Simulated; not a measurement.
```sh
dft run in.yaml --threads 2 --pin off --events-out ev --progress --plain --max-ram 4352MiB
```

```yaml
crystal:
  periodic: [false, false, false]
  atoms:
    - {symbol: O, position_ang: [-0.605598, -1.473361, -0.844248]}
    - {symbol: C, position_ang: [-0.273729, -0.740087, 0.050325]}
    - {symbol: C, position_ang: [0.223629, 0.630284, -0.194951]}
    - {symbol: Se, position_ang: [0.701664, 1.687337, 1.112563]}
    - {symbol: H, position_ang: [-0.317042, -1.037736, 1.115524]}
    - {symbol: H, position_ang: [0.271076, 0.933564, -1.239213]}
basis:
  gaussian: {orbitals: def2-TZVPP}
hamiltonian: {xc: {name: wB97M-V}}
```

What structure does this define?

The molecule is C2H2OSe. As SMILES it reads `O=CC=[Se]`. It has no ring. Among its groups: aldehyde. This geometry has Cs symmetry. All atoms lie on one plane. Coordination: 2 C trigonal planar.

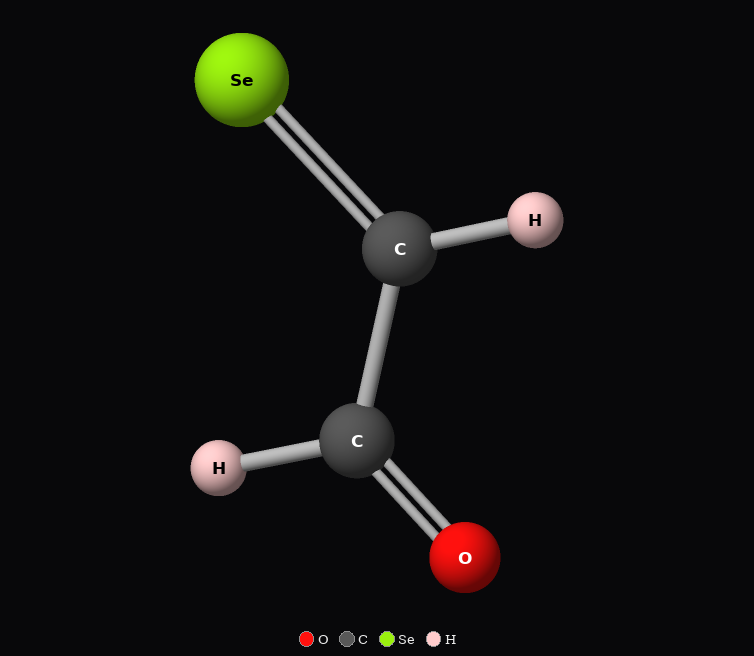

The wB97M-V/def2-TZVPP run behind this (6 atoms in its input) needed 8 s of wall time on 2 threads of Arm Neoverse V1. The host was shared, so the time is rough. The program was a development build.
